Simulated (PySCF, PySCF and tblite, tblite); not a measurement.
# C₆H₁₁Br: conformers and averaged spectra

Aim: find the conformers of C₆H₁₁Br (`BrC1CCCCC1`), weigh them, and average their properties.

Programs: PySCF 2.14.0 with density-fitted response routines of our own, and tblite 0.8.0. All values are computed, except where a source is named. Atoms count from 0 throughout.

### Step 1. The molecule as given

18 atoms, charge 0, multiplicity 1; geometry from: MMFF94s geometry.

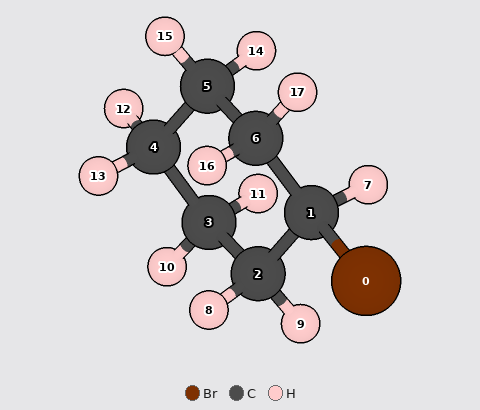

The starting geometry (bromine brown, carbon dark grey, hydrogen pink), atoms numbered.

### Step 2. GFN2-xTB relaxation, conformer 1

What the job is given:

```
{"job": {"xc": "GFN2-xTB", "basis": "xTB", "kind": "relax"}, "charge": 0, "multiplicity": 1}
Br     3.088300     1.006400     0.342700
C      1.245200     0.368200     0.570900
C      0.282200     1.422400     0.089900
C     -1.169000     0.934300     0.159800
C     -1.348600    -0.400200    -0.561000
C     -0.364800    -1.455700    -0.081900
C      1.083100    -0.955500    -0.165000
H      1.138500     0.216300     1.663600
H      0.503400     1.696000    -0.951500
H      0.370400     2.342100     0.683600
H     -1.846500     1.676800    -0.257100
H     -1.454500     0.796800     1.222400
H     -2.377600    -0.759200    -0.421200
H     -1.201900    -0.239400    -1.647100
H     -0.598300    -1.712600     0.960600
H     -0.473000    -2.366300    -0.663700
H      1.362300    -0.839700    -1.213700
H      1.752000    -1.724400     0.257000
```

Started as:

```console
> OMP_NUM_THREADS=1 python ens_run.py task.json out
```

One launch serves the whole session.

The program printed:

```text
step      E/eV     max force
  0    -614.03096    0.864
  1    -614.05813    0.190
  2    -614.06107    0.150
  3    -614.06495    0.101
  4    -614.06617    0.102
  5    -614.06848    0.128
  6    -614.06983    0.120
  7    -614.07122    0.083
  8    -614.07226    0.093
  9    -614.07352    0.114
 10    -614.07501    0.139
 11    -614.07667    0.105
 12    -614.07818    0.077
 13    -614.07940    0.077
 14    -614.08025    0.096
 15    -614.08072    0.062
 16    -614.08094    0.028
 17    -614.08094    0.028
 18    -614.08101    0.027
 19    -614.08120    0.023
 20    -614.08125    0.022
 21    -614.08133    0.015
 22    -614.08136    0.012
 23    -614.08140    0.012
 24    -614.08142    0.010
 25    -614.08144    0.009
 26    -614.08146    0.013
 27    -614.08149    0.015
 28    -614.08151    0.011
 29    -614.08153    0.008
 30    -614.08154    0.007
 31    -614.08155    0.008
 32    -614.08156    0.008
 33    -614.08157    0.007
 34    -614.08158    0.006
 35    -614.08159    0.005
 36    -614.08159    0.005
 37    -614.08160    0.007
 38    -614.08160    0.012
 39    -614.08161    0.013
 40    -614.08162    0.008
 41    -614.08163    0.006
 42    -614.08164    0.006
 43    -614.08164    0.006
 44    -614.08164    0.005
 45    -614.08164    0.004
 46    -614.08164    0.003
```

Relaxing gained 0.051 eV and moved the atoms by 0.05 Å on average (rms).

**GFN2-xTB relaxation, conformer 2**

What the job is given:

```
{"job": {"xc": "GFN2-xTB", "basis": "xTB", "kind": "relax"}, "charge": 0, "multiplicity": 1}
Br     1.873500     0.870900    -1.873400
C      1.276700     0.734200    -0.014800
C     -0.031500     1.464800     0.190300
C     -1.248000     0.717400    -0.375000
C     -1.299500    -0.726000     0.156200
C     -0.008700    -1.474200    -0.149200
C      1.216900    -0.735300     0.405400
H      2.080700     1.242300     0.558800
H      0.003600     2.465300    -0.259900
H     -0.201300     1.617000     1.267700
H     -1.219500     0.702500    -1.464100
H     -2.171200     1.230200    -0.080800
H     -1.483400    -0.716300     1.240900
H     -2.137800    -1.251800    -0.314100
H     -0.057400    -2.468500     0.293200
H      0.098800    -1.608700    -1.217100
H      2.129600    -1.268000     0.118900
H      1.169800    -0.789600     1.505200
```

The program printed:

```text
step      E/eV     max force
  0    -613.99653    0.743
  1    -614.01845    0.324
  2    -614.02495    0.253
  3    -614.03092    0.190
  4    -614.03497    0.204
  5    -614.03885    0.221
  6    -614.04212    0.178
  7    -614.04494    0.115
  8    -614.04747    0.135
  9    -614.05065    0.206
 10    -614.05460    0.218
 11    -614.05848    0.155
 12    -614.06147    0.153
 13    -614.06365    0.120
 14    -614.06526    0.129
 15    -614.06630    0.072
 16    -614.06681    0.046
 17    -614.06710    0.036
 18    -614.06710    0.036
 19    -614.06723    0.029
 20    -614.06749    0.036
 21    -614.06755    0.036
 22    -614.06776    0.030
 23    -614.06786    0.027
 24    -614.06799    0.027
 25    -614.06810    0.028
 26    -614.06822    0.024
 27    -614.06829    0.020
 28    -614.06835    0.020
 29    -614.06839    0.023
 30    -614.06844    0.016
 31    -614.06846    0.013
 32    -614.06848    0.012
 33    -614.06851    0.021
 34    -614.06855    0.026
 35    -614.06860    0.021
 36    -614.06864    0.013
 37    -614.06866    0.012
 38    -614.06869    0.015
 39    -614.06872    0.018
 40    -614.06874    0.011
 41    -614.06876    0.008
 42    -614.06876    0.006
 43    -614.06877    0.006
 44    -614.06877    0.004
 45    -614.06878    0.004
```

Relaxing gained 0.072 eV and moved the atoms by 0.08 Å on average (rms).

### Step 3. DFT optimisation, start 1: PBE0-D3(BJ)/def2-SVP

What the job is given:

```
{"job": {"kind": "geom", "xc": "PBE0", "basis": "def2-SVP", "d3": "d3bj", "grid": 1, "maxiter": 40}, "charge": 0, "multiplicity": 1}
Br     3.085713     1.002245     0.422830
C      1.224983     0.355352     0.580179
C      0.272509     1.417313     0.060690
C     -1.165383     0.915621     0.185417
C     -1.342245    -0.394620    -0.576530
C     -0.365899    -1.446364    -0.057722
C      1.073303    -0.948360    -0.182876
H      1.077396     0.195062     1.651151
H      0.498863     1.625727    -0.988158
H      0.398479     2.345462     0.622691
H     -1.848682     1.672290    -0.203721
H     -1.405280     0.758528     1.240009
H     -2.367252    -0.752780    -0.466079
H     -1.160603    -0.223770    -1.640117
H     -0.586259    -1.661609     0.990827
H     -0.478834    -2.374549    -0.620413
H      1.313465    -0.782166    -1.236178
H      1.766969    -1.697066     0.206345
```

The program printed:

```text
step      E/eV     max force
  0    -76420.24003   0.7218
  1    -76420.27678   0.1596
  2    -76420.27786   0.0076
```

Run time: 46 s. Hardware: 1 thread of Arm Neoverse V1, shared host; peak memory 0.71 GiB.

Gain 0.038 eV; displacement 0.03 Å root mean square.

### Step 4. DFT optimisation, start 2: PBE0-D3(BJ)/def2-SVP

What the job is given:

```
{"job": {"kind": "geom", "xc": "PBE0", "basis": "def2-SVP", "d3": "d3bj", "grid": 1, "maxiter": 40}, "charge": 0, "multiplicity": 1}
Br     1.719728     0.783587    -1.935276
C      1.262779     0.717790    -0.013917
C     -0.045297     1.453750     0.227519
C     -1.229776     0.707674    -0.379612
C     -1.294286    -0.720137     0.154617
C      0.003113    -1.459057    -0.159972
C      1.196560    -0.728774     0.448808
H      2.092952     1.239118     0.469689
H      0.012938     2.464662    -0.182754
H     -0.183036     1.539212     1.309862
H     -1.124760     0.684034    -1.466661
H     -2.153527     1.240237    -0.145884
H     -1.450519    -0.699368     1.236504
H     -2.137955    -1.245867    -0.295672
H     -0.038227    -2.477377     0.231043
H      0.131182    -1.522802    -1.242953
H      2.124362    -1.246198     0.193592
H      1.105009    -0.724167     1.539411
```

The program printed:

```text
step      E/eV     max force
  0    -76420.25089   0.6815
  1    -76420.29012   0.1475
  2    -76420.29100   0.0070
```

It took 47 s on 1 thread of Arm Neoverse V1, shared host; peak memory 0.72 GiB.

Gain 0.040 eV; displacement 0.03 Å root mean square.

### Step 5. Shieldings, conformer 1: PBE0/pcSseg-1

What the job is given:

```
{"job": {"xc": "PBE0", "basis": "pcSseg-1", "kind": "nmr", "pop": true}, "charge": 0, "multiplicity": 1}
Br     3.085609     1.001884     0.421776
C      1.237786     0.360989     0.567816
C      0.272788     1.422522     0.070145
C     -1.167392     0.921367     0.173237
C     -1.354536    -0.400072    -0.563835
C     -0.364817    -1.449781    -0.070945
C      1.077194    -0.953891    -0.174550
H      1.098631     0.202641     1.648320
H      0.514590     1.654171    -0.981583
H      0.407728     2.353887     0.640809
H     -1.854268     1.687967    -0.219773
H     -1.431183     0.786405     1.237776
H     -2.388655    -0.762131    -0.446867
H     -1.201671    -0.236880    -1.645935
H     -0.590147    -1.698484     0.981888
H     -0.474749    -2.387185    -0.639351
H      1.343883    -0.795890    -1.233880
H      1.780454    -1.701203     0.223298
```

The program printed:

```text
coarse grid: 65608 points
cycle   1  E = -2808.5048454840  dE = -5.343e-01  |g| = 7.495e-01  |ddm| = 3.750e+00
cycle   2  E = -2808.5028214587  dE =  2.024e-03  |g| = 5.015e-01  |ddm| = 6.453e-01
cycle   3  E = -2808.5397305438  dE = -3.691e-02  |g| = 1.680e-01  |ddm| = 4.836e-01
cycle   4  E = -2808.5464700772  dE = -6.740e-03  |g| = 2.785e-02  |ddm| = 1.828e-01
cycle   5  E = -2808.5466088127  dE = -1.387e-04  |g| = 1.220e-02  |ddm| = 3.643e-02
cycle   6  E = -2808.5466457436  dE = -3.693e-05  |g| = 1.395e-03  |ddm| = 1.167e-02
cycle   7  E = -2808.5466460162  dE = -2.727e-07  |g| = 5.605e-04  |ddm| = 1.687e-03
final grid: 139416 points
cycle   8  E = -2808.5466016567  dE = -5.210e-08  |g| = 6.610e-04  |ddm| = 2.073e-03
cycle   9  E = -2808.5466016151  dE =  4.162e-08  |g| = 8.033e-04  |ddm| = 1.297e-03
cycle  10  E = -2808.5466017377  dE = -1.226e-07  |g| = 9.242e-05  |ddm| = 7.295e-04
cycle  11  E = -2808.5466017398  dE = -2.102e-09  |g| = 1.062e-05  |ddm| = 8.837e-05
cycle  12  E = -2808.5466017398  dE = -3.638e-11  |g| = 4.154e-06  |ddm| = 1.995e-05
converged SCF energy = -2808.5466017398

GIAO shielding tensors (ppm)
atom      isotropic    diamagn.    paramagn.     s11        s22        s33       span
  0 Br    2101.071    3121.795   -1020.724   1513.772   1790.674   2998.766   1484.994
  1 C      123.218     243.242    -120.024     86.991    123.161    159.502     72.511
  2 C      143.420     245.855    -102.435    130.452    137.670    162.139     31.687
  3 C      154.491     246.041     -91.549    149.439    153.975    160.061     10.622
  4 C      157.285     246.063     -88.778    153.231    156.941    161.684      8.453
  5 C      154.492     246.041     -91.548    149.437    153.970    160.070     10.633
  6 C      143.424     245.852    -102.428    130.460    137.692    162.121     31.660
  7 H       27.705      29.529      -1.824     21.933     28.733     32.448     10.515
  8 H       29.792      29.604       0.188     25.473     30.563     33.341      7.868
  9 H       29.217      29.154       0.063     23.479     29.878     34.293     10.815
 10 H       29.604      28.857       0.747     24.435     27.461     36.917     12.481
 11 H       30.053      29.967       0.086     26.048     28.318     35.794      9.746
 12 H       29.808      28.876       0.932     24.989     27.285     37.150     12.161
 13 H       30.180      29.792       0.388     26.849     27.749     35.942      9.093
 14 H       30.052      29.967       0.086     26.048     28.316     35.793      9.745
 15 H       29.604      28.858       0.746     24.436     27.460     36.917     12.480
 16 H       29.793      29.604       0.189     25.473     30.563     33.342      7.869
 17 H       29.217      29.152       0.064     23.478     29.877     34.294     10.816
```

Wall time 33 s (1 thread of Arm Neoverse V1, shared host); peak memory 1.2 GiB.

Key values: HOMO -7.70 eV, LUMO 0.17 eV; dipole 2.46 D.

### Step 6. Single-point energy, conformer 1: PBE0/def2-TZVP

Changed since step 5:

```diff
@@ -1,2 +1,2 @@
-{"job": {"xc": "PBE0", "basis": "pcSseg-1", "kind": "nmr", "pop": true}, "charge": 0, "multiplicity": 1}
+{"job": {"xc": "PBE0", "basis": "def2-TZVP", "kind": "sp"}, "charge": 0, "multiplicity": 1}
 Br     3.085609     1.001884     0.421776
```

The program printed:

```text
coarse grid: 65608 points
cycle   1  E = -2808.8932195847  dE = -3.936e-01  |g| = 4.430e-01  |ddm| = 3.072e+00
cycle   2  E = -2808.8858870602  dE =  7.333e-03  |g| = 4.546e-01  |ddm| = 7.364e-01
cycle   3  E = -2808.9322052429  dE = -4.632e-02  |g| = 8.058e-02  |ddm| = 4.118e-01
cycle   4  E = -2808.9336861777  dE = -1.481e-03  |g| = 2.066e-02  |ddm| = 1.169e-01
cycle   5  E = -2808.9337593912  dE = -7.321e-05  |g| = 1.326e-02  |ddm| = 2.969e-02
cycle   6  E = -2808.9337993228  dE = -3.993e-05  |g| = 1.084e-03  |ddm| = 1.087e-02
cycle   7  E = -2808.9337995558  dE = -2.330e-07  |g| = 4.487e-04  |ddm| = 1.245e-03
final grid: 139416 points
cycle   8  E = -2808.9337426830  dE = -1.313e-07  |g| = 5.438e-04  |ddm| = 6.808e-03
cycle   9  E = -2808.9337426278  dE =  5.519e-08  |g| = 7.152e-04  |ddm| = 9.827e-04
cycle  10  E = -2808.9337427525  dE = -1.247e-07  |g| = 8.928e-05  |ddm| = 6.082e-04
cycle  11  E = -2808.9337427543  dE = -1.733e-09  |g| = 1.011e-05  |ddm| = 7.749e-05
cycle  12  E = -2808.9337427543  dE = -9.095e-12  |g| = 4.469e-06  |ddm| = 2.626e-05
converged SCF energy = -2808.9337427543
```

Wall time 29 s (1 thread of Arm Neoverse V1, shared host); peak memory 1.4 GiB.

In short: HOMO -7.69 eV, LUMO 0.12 eV; dipole 2.59 D.

### Step 7. Shieldings, conformer 2: PBE0/pcSseg-1

What the job is given:

```
{"job": {"xc": "PBE0", "basis": "pcSseg-1", "kind": "nmr", "pop": false}, "charge": 0, "multiplicity": 1}
Br     1.764240     0.808020    -1.932668
C      1.268837     0.720487    -0.020775
C     -0.042238     1.454901     0.211008
C     -1.242113     0.713105    -0.366177
C     -1.301941    -0.726588     0.135374
C      0.000417    -1.470021    -0.145404
C      1.200316    -0.729245     0.432906
H      2.100751     1.243602     0.468497
H      0.022082     2.479820    -0.184647
H     -0.160097     1.545341     1.307500
H     -1.168330     0.717101    -1.466970
H     -2.168831     1.251456    -0.111446
H     -1.492560    -0.725012     1.224648
H     -2.150866    -1.256383    -0.325766
H     -0.039144    -2.491011     0.266382
H      0.137450    -1.575065    -1.235134
H      2.142199    -1.246219     0.194658
H      1.121068    -0.707971     1.536359
```

The program printed:

```text
coarse grid: 65608 points
cycle   1  E = -2808.5026346941  dE = -5.356e-01  |g| = 7.530e-01  |ddm| = 3.720e+00
cycle   2  E = -2808.5004353054  dE =  2.199e-03  |g| = 5.057e-01  |ddm| = 6.933e-01
cycle   3  E = -2808.5400171211  dE = -3.958e-02  |g| = 1.652e-01  |ddm| = 4.967e-01
cycle   4  E = -2808.5465745763  dE = -6.557e-03  |g| = 2.699e-02  |ddm| = 1.684e-01
cycle   5  E = -2808.5466870725  dE = -1.125e-04  |g| = 9.055e-03  |ddm| = 2.988e-02
cycle   6  E = -2808.5467074572  dE = -2.038e-05  |g| = 1.864e-03  |ddm| = 9.216e-03
cycle   7  E = -2808.5467080934  dE = -6.361e-07  |g| = 4.970e-04  |ddm| = 2.183e-03
final grid: 139416 points
cycle   8  E = -2808.5466695165  dE = -5.166e-08  |g| = 6.276e-04  |ddm| = 2.139e-03
cycle   9  E = -2808.5466694664  dE =  5.008e-08  |g| = 8.100e-04  |ddm| = 1.443e-03
cycle  10  E = -2808.5466695830  dE = -1.165e-07  |g| = 8.946e-05  |ddm| = 8.034e-04
cycle  11  E = -2808.5466695848  dE = -1.884e-09  |g| = 1.079e-05  |ddm| = 8.437e-05
cycle  12  E = -2808.5466695849  dE = -2.638e-11  |g| = 3.216e-06  |ddm| = 1.738e-05
converged SCF energy = -2808.5466695849

GIAO shielding tensors (ppm)
atom      isotropic    diamagn.    paramagn.     s11        s22        s33       span
  0 Br    2227.502    3123.330    -895.828   1558.456   2145.132   2978.917   1420.461
  1 C      121.222     245.019    -123.797     81.518    118.757    163.391     81.872
  2 C      147.000     245.604     -98.604    133.907    145.092    162.000     28.093
  3 C      162.190     245.107     -82.917    154.895    162.145    169.532     14.637
  4 C      156.221     245.518     -89.297    152.645    156.777    159.241      6.596
  5 C      162.190     245.110     -82.920    154.891    162.166    169.511     14.619
  6 C      146.993     245.614     -98.621    133.919    145.070    161.991     28.072
  7 H       26.892      29.769      -2.877     21.056     25.911     33.708     12.651
  8 H       29.378      29.088       0.290     24.497     28.185     35.452     10.955
  9 H       29.690      29.765      -0.074     25.661     27.189     36.221     10.561
 10 H       29.250      28.995       0.255     24.813     29.798     33.137      8.324
 11 H       29.960      28.677       1.283     24.703     27.467     37.710     13.007
 12 H       30.176      29.685       0.491     26.025     28.029     36.472     10.447
 13 H       29.644      28.609       1.034     24.939     27.167     36.826     11.887
 14 H       29.960      28.679       1.280     24.701     27.466     37.711     13.010
 15 H       29.247      28.994       0.253     24.804     29.810     33.126      8.322
 16 H       29.378      29.091       0.287     24.498     28.182     35.455     10.957
 17 H       29.692      29.769      -0.077     25.668     27.187     36.221     10.553
```

Run time: 30 s. Hardware: 1 thread of Arm Neoverse V1, shared host; peak memory 1.2 GiB.

In short: HOMO -7.64 eV, LUMO 0.21 eV; dipole 2.19 D.

### Step 8. Single-point energy, conformer 2: PBE0/def2-TZVP

Changed since step 7:

```diff
@@ -1,2 +1,2 @@
-{"job": {"xc": "PBE0", "basis": "pcSseg-1", "kind": "nmr", "pop": false}, "charge": 0, "multiplicity": 1}
+{"job": {"xc": "PBE0", "basis": "def2-TZVP", "kind": "sp"}, "charge": 0, "multiplicity": 1}
 Br     1.764240     0.808020    -1.932668
```

The program printed:

```text
coarse grid: 65608 points
cycle   1  E = -2808.8895548393  dE = -3.941e-01  |g| = 4.511e-01  |ddm| = 3.116e+00
cycle   2  E = -2808.8806656332  dE =  8.889e-03  |g| = 4.684e-01  |ddm| = 8.052e-01
cycle   3  E = -2808.9313057488  dE = -5.064e-02  |g| = 7.971e-02  |ddm| = 4.691e-01
cycle   4  E = -2808.9326371422  dE = -1.331e-03  |g| = 1.774e-02  |ddm| = 9.997e-02
cycle   5  E = -2808.9326804603  dE = -4.332e-05  |g| = 1.237e-02  |ddm| = 2.426e-02
cycle   6  E = -2808.9327169733  dE = -3.651e-05  |g| = 1.221e-03  |ddm| = 1.003e-02
cycle   7  E = -2808.9327173121  dE = -3.389e-07  |g| = 3.369e-04  |ddm| = 1.380e-03
final grid: 139416 points
cycle   8  E = -2808.9326702176  dE = -1.544e-07  |g| = 4.305e-04  |ddm| = 7.834e-03
cycle   9  E = -2808.9326701819  dE =  3.568e-08  |g| = 5.795e-04  |ddm| = 9.132e-04
cycle  10  E = -2808.9326702604  dE = -7.848e-08  |g| = 6.626e-05  |ddm| = 4.990e-04
cycle  11  E = -2808.9326702614  dE = -1.036e-09  |g| = 1.297e-05  |ddm| = 5.876e-05
cycle  12  E = -2808.9326702615  dE = -4.593e-11  |g| = 3.601e-06  |ddm| = 2.113e-05
converged SCF energy = -2808.9326702615
```

It took 30 s on 1 thread of Arm Neoverse V1, shared host; peak memory 1.4 GiB.

This run: HOMO -7.64 eV, LUMO 0.19 eV; dipole 2.28 D.

(Continued in part 2 of 2.)
